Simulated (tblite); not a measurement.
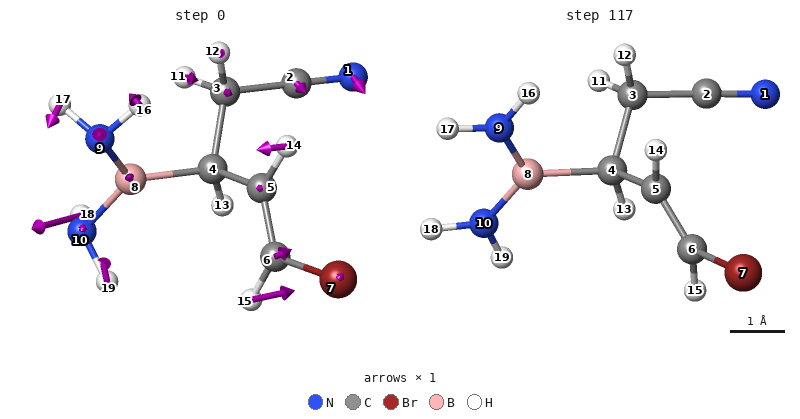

The structure of C₅H₉BBrN₃ before (left) and after (right) a relaxation, at one scale. The purple arrows give the displacements, at their true length.

Style: ball-and-stick. Shown at a tilt.

Computed with tblite 0.8.0, GFN2-xTB geometry optimisation, gas phase. 

> Describe what moved and what it gained.

The largest move after the best rigid fit is that of H18, 1.51 Å. By element the largest moves are H 1.51 Å, N 0.47 Å, C 0.37 Å, Br 0.16 Å, B 0.16 Å. Among the contacts that change: B8–N10 1.529 → 1.398 Å, N10–H19 1.045 → 1.003 Å, N10–H18 1.042 → 1.005 Å, C2–C3 1.472 → 1.439 Å. Among the angles between lasting bonds that change: B8–N10–H19 106.6° → 123.6°, B8–N10–H18 107.5° → 123.4°, B8–N9–H16 109.0° → 124.0°. Among other motions, groups turn about C4–C5 by about 30°. The energy falls by 170.1 kJ/mol in 117 geometry steps.

Cost: the GFN2-xTB geometry optimisation behind this (19 atoms in its input) needed 1.1 s on one thread of Arm Neoverse V1, with a peak memory of 0.18 GiB. The host was shared, so the time is rough.
